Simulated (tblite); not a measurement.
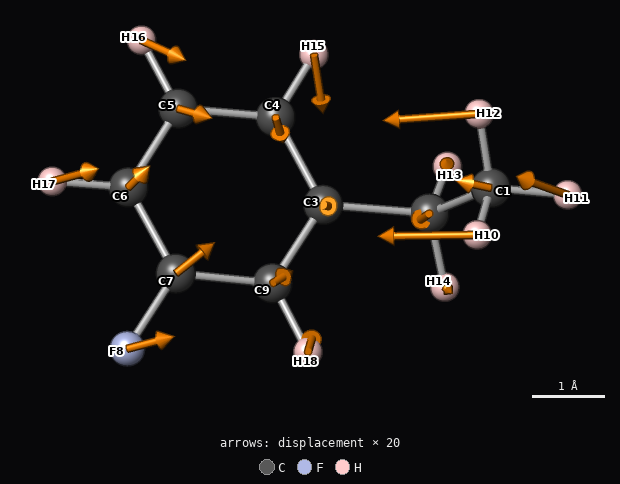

This is a relaxation of C$_{8}$H$_{9}$F. The starting structure is drawn; orange arrows show the displacements, magnified 20 times. The two geometries are superimposed by the best rigid fit.

The picture is a ball-and-stick view, seen from a free direction.

These are results of GFN2-xTB geometry optimisation, gas phase (tblite), not measurements. 

Which element moves most?

Hydrogen: up to 0.070 Å, against 0.037 Å for fluorine.

What happened in the run?

The atom that moves furthest after the best rigid fit is an H atom (0.070 Å). Largest moves by element: H 0.070 Å, F 0.037 Å, C 0.036 Å. Near-neighbour distances that change, for instance: C–C 1.504 → 1.530 Å, C–H 1.115 → 1.092 Å, C–H 1.097 → 1.080 Å, C–F 1.337 → 1.352 Å. Bond angles that change, for instance: H–C–H 105.5° → 108.3°, C–C–C 112.4° → 110.4°. Over 39 geometry steps the energy falls by 7.06 kJ/mol.

Cost: the GFN2-xTB geometry optimisation behind this (18 atoms in its input) took 0.72 s on one thread of Intel Xeon at 2.5 GHz, with a peak memory of 0.18 GiB. The host was shared with other jobs, which can slow a run.
